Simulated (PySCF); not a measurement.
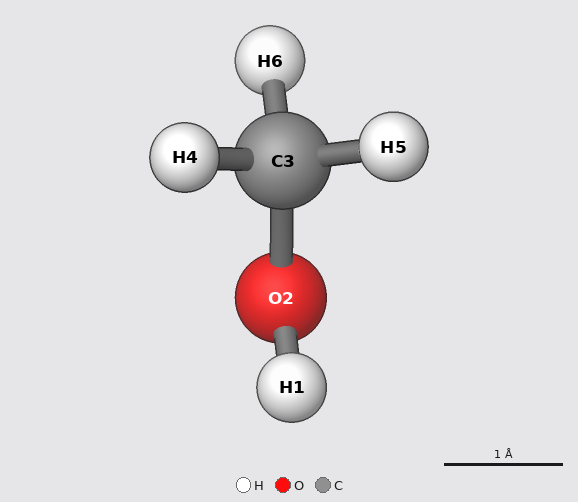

Numbered structure. Computed geometry: PBE0-D4/def2-TZVP optimisation. No frequency run is at hand to confirm it as a minimum.

Give these bond angles: H1–O2–C3, O2–C3–H4, O2–C3–H6, H4–C3–H5, H4–C3–H6.

| angle | degrees |
| --- | --- |
| H1–O2–C3 | 108.5 |
| O2–C3–H4 | 112.4 |
| O2–C3–H6 | 107.0 |
| H4–C3–H5 | 108.6 |
| H4–C3–H6 | 108.1 |

Cost: the PBE0-D4/def2-TZVP relaxation behind this (6 atoms in its input) took 21 s of wall time on 4 threads of Intel Xeon at 2.5 GHz. The host was shared with other jobs.
